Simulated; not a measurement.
# CHClO (SMILES O[C]Cl): what the fields show

Input file:

```
crystal:
  periodic: [false, false, false]
  atoms:
    - {symbol: C, position_ang: [-0.060131, -0.182569, 0.324799]}
    - {symbol: Cl, position_ang: [-0.114705, 0.204066, -1.470181]}
    - {symbol: O, position_ang: [-1.206887, -0.664795, 0.669450]}
    - {symbol: H, position_ang: [-1.883548, -0.741302, -0.046729]}
basis:
  gaussian:
    orbitals: def2-TZVPD
hamiltonian:
  xc: {name: PBE0}
output: {forces: true, orbitals: {seedname: orbitals}}
```

Command:

```sh
dft run input.yaml --threads 1 --pin off --max-ram 2610MiB --events-out events.jsonl --progress --plain --runs-dir runs
```

Geometry: B3LYP/6-31G*.

These are results of isolated molecule in a Gaussian basis; Kohn-Sham density functional theory, functional PBE0, not measurements.

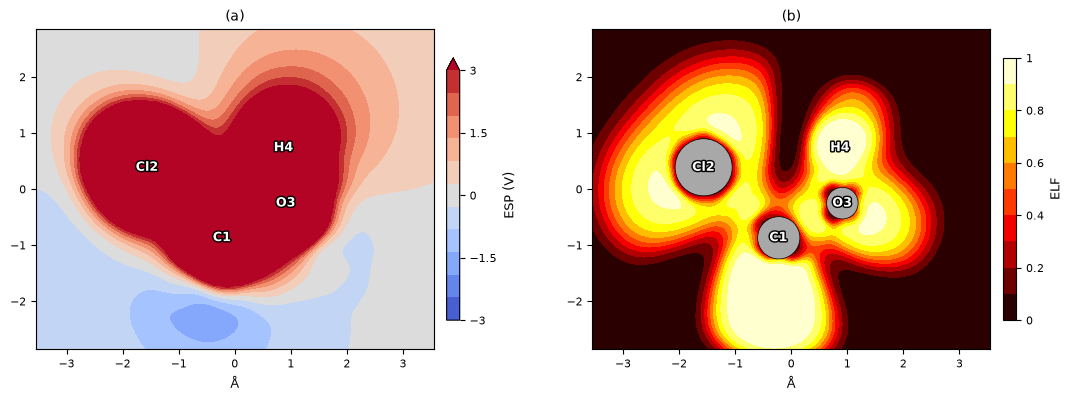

Figure 1. (a) molecular electrostatic potential; (b) ELF on the molecular plane. Grey discs cover the atomic cores in the ELF map.

**Read the bonding off the picture.**

Atoms in the plane: C, Cl, O and H.
C–O (1.29 Å): the ELF peaks at about 0.90 between the atoms; a short, strongly polar bond.
C–Cl (1.84 Å): the ELF peaks at about 0.85 between the atoms, as expected for a shared electron pair.
O–H (0.99 Å): the ELF climbs to about 1 towards the hydrogen, as it does in any bond to H; an ordinary covalent bond to hydrogen.
The ELF also peaks beside C1, O3 and Cl2, away from the bonds: lone-pair regions.
In this plane, outside the dense part of the molecule, the potential is most negative (−1.7 V) near C1.

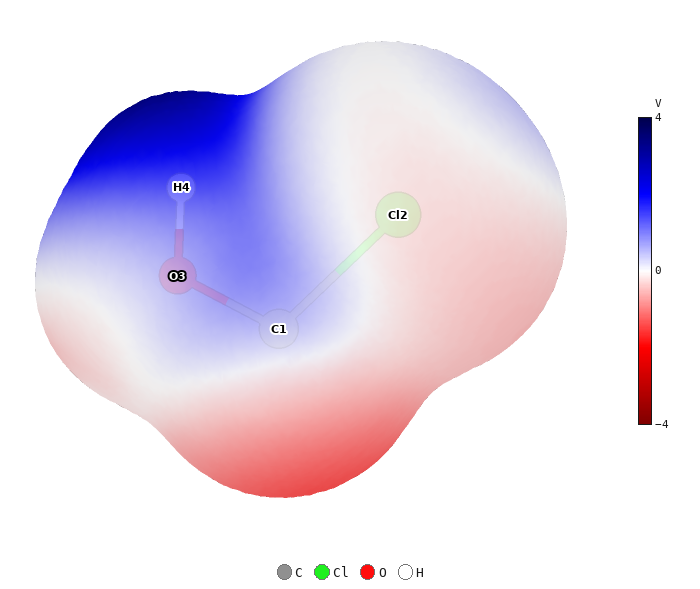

Figure 2. The molecular electrostatic potential painted on the density surface at 0.002 e/bohr³, seen across its widest extent; red is negative and blue positive.

**Which sites attract a positive test charge, and which a negative one?**

A positive charge is drawn to the negative regions and a negative charge to the positive ones. The most negative region (about −1.4 V) lies over C1, the most positive (about +3.3 V) over H4. Cl2 shows a σ-hole: about +0.4 V at the tip opposite its bond, against about 0.0 V on its flanks.

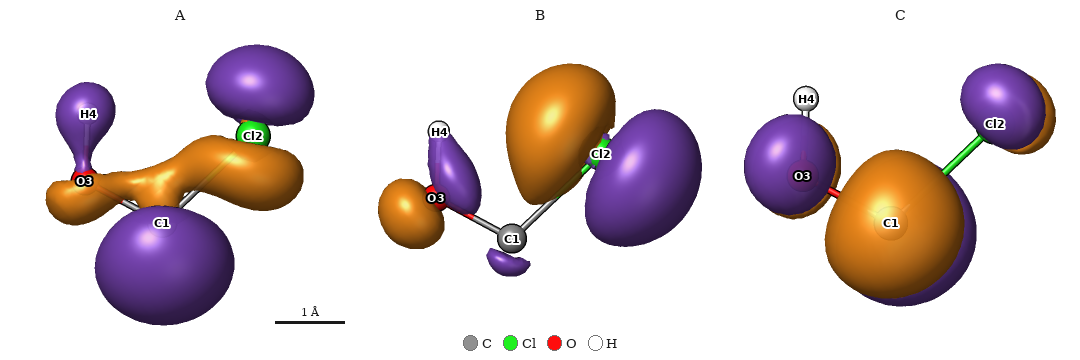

Figure 3. Three frontier orbitals at ±0.15 Å⁻³ᐟ² (orange and purple are the two phases), in no order.

**Order the three orbitals by energy and name them.**

B is the HOMO−1 (−9.61 eV). It lies mainly on Cl2 (about 80 %) and O3 (about 10 %); it is symmetric in the molecular plane (an in-plane orbital: σ, lone-pair or in-plane π type); largely a lone pair of Cl2. A is the HOMO (−7.84 eV). Its weight (Hirshfeld) is mainly on C1 (about 60 %), Cl2 (about 30 %) and O3 (about 10 %); it is symmetric in the molecular plane (an in-plane orbital: σ, lone-pair or in-plane π type). C is the LUMO (−2.13 eV). By Hirshfeld shares it lies mainly on C1 (about 65 %), O3 (about 20 %) and Cl2 (about 15 %); it changes sign across the molecular plane (π type); π-antibonding (a node) across C1–O3.

**What is the HOMO–LUMO gap?**

5.71 eV between the orbital energies.

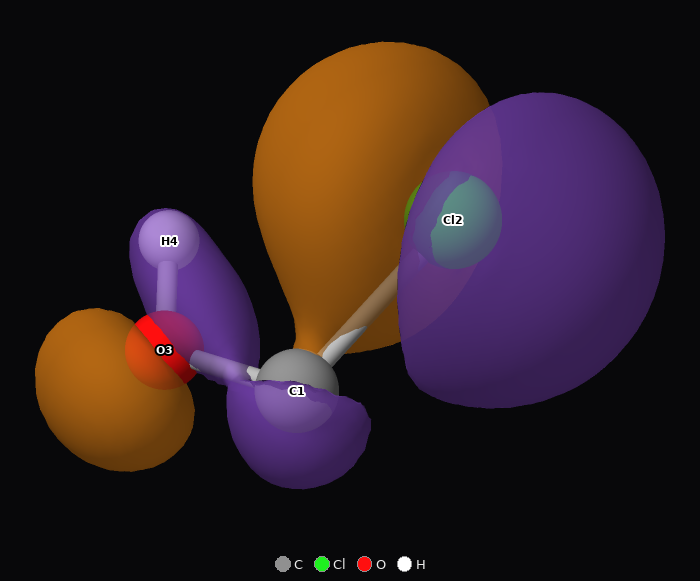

Figure 4. The HOMO−1 at ±0.1 Å⁻³ᐟ² (orange and purple are the two phases), seen at a tilt.

**Where does this orbital lie, and at what energy?**

Its weight (Hirshfeld) is mainly on Cl2 (about 80 %) and O3 (about 10 %); it is symmetric in the molecular plane (an in-plane orbital: σ, lone-pair or in-plane π type); largely a lone pair of Cl2. Its energy is −9.61 eV.

Timing: the run behind this (4 atoms in its input) needed 3 s on one thread of Arm Neoverse V2. The host was shared, and the program was a development build.
